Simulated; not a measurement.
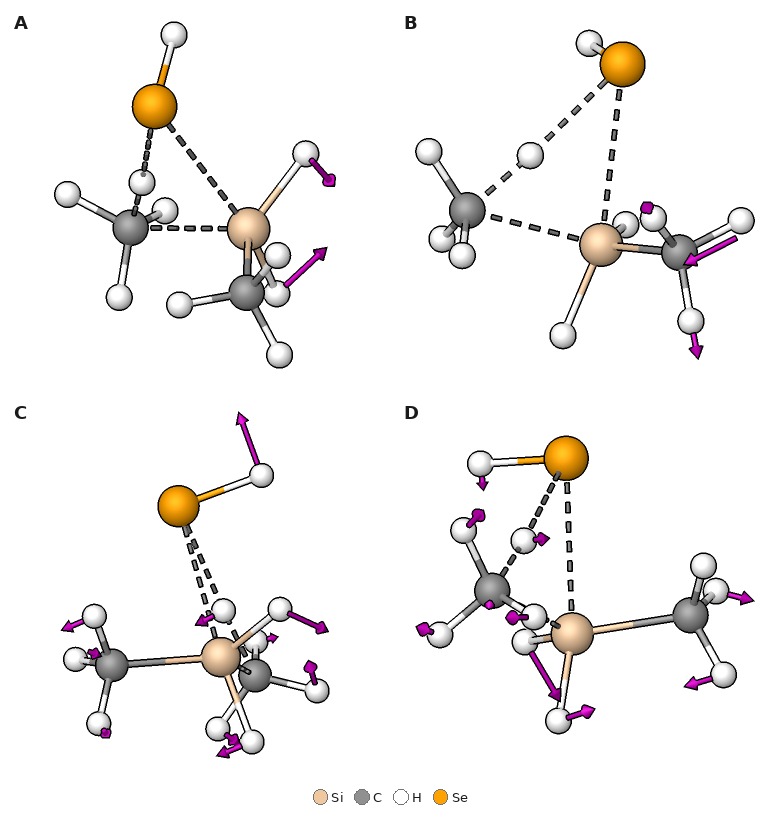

4 normal modes of one molecule or complex, as arrows. Broken sticks mark bonds that form or break. Harmonic vibrations computed with RKS PBE0-D4/def2-TZVP at a stationary point of the same level. It is a saddle point of order 1.

Match the panels to the wavenumbers 513 cm⁻¹, 693 cm⁻¹, 1027 cm⁻¹, 3154 cm⁻¹.

A: 1027 cm⁻¹
B: 3154 cm⁻¹
C: 513 cm⁻¹
D: 693 cm⁻¹

Run time: the PBE0-D4/def2-TZVP vibrational analysis behind this (14 atoms in its input) took 4.9 min of wall time on 8 threads of Intel Xeon at 2.5 GHz. The host was shared with other jobs. The program was a development build.
